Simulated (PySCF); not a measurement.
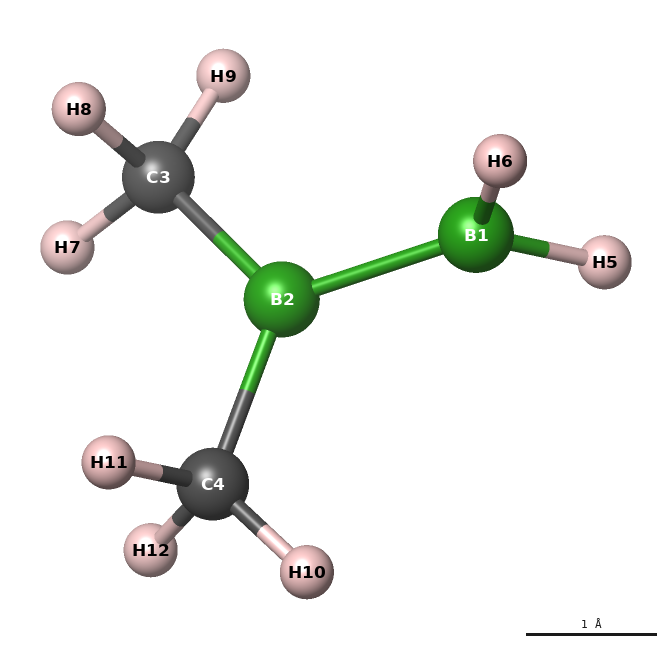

The computed structure is the end point of a PBE0-D3(BJ)/def2-SVP optimisation. No frequency run is at hand to confirm it as a minimum.

Give the bond lengths.

```csv
bond,length (Å),order
B1–B2,1.665,single
B1–H5,1.215,single
B1–H6,1.214,single
B2–C3,1.579,single
B2–C4,1.582,single
C3–H7,1.102,single
C3–H8,1.108,single
C3–H9,1.100,single
C4–H10,1.099,single
C4–H11,1.107,single
C4–H12,1.103,single
```

The PBE0-D3(BJ)/def2-SVP geometry optimisation behind this (12 atoms in its input) took 14 s of wall time on one thread of Arm Neoverse V1, with a peak memory of 0.4 GiB. The host was shared with other jobs.
